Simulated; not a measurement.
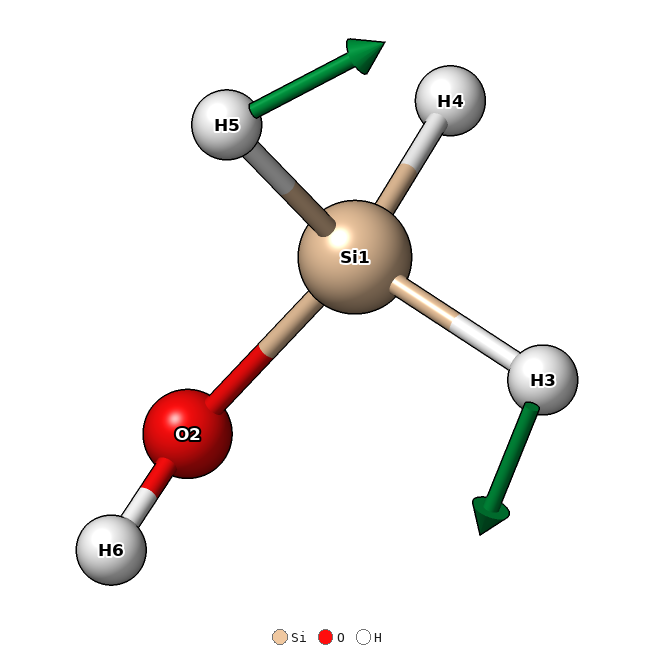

The arrows show one normal mode. Harmonic vibrations computed with RKS PBE0-D4/def2-TZVP at a stationary point of the same level.

What kind of motion is it?

Mostly H–Si–O bending.

Estimate its harmonic wavenumber.

719 cm⁻¹; it is mode 3 of 12 counted from the lowest.

Time and hardware: the PBE0-D4/def2-TZVP vibrational analysis behind this (6 atoms in its input) needed 26 s (wall time) on 4 threads of Intel Xeon at 2.5 GHz. The host was shared, so the time is rough. The program was a development build.
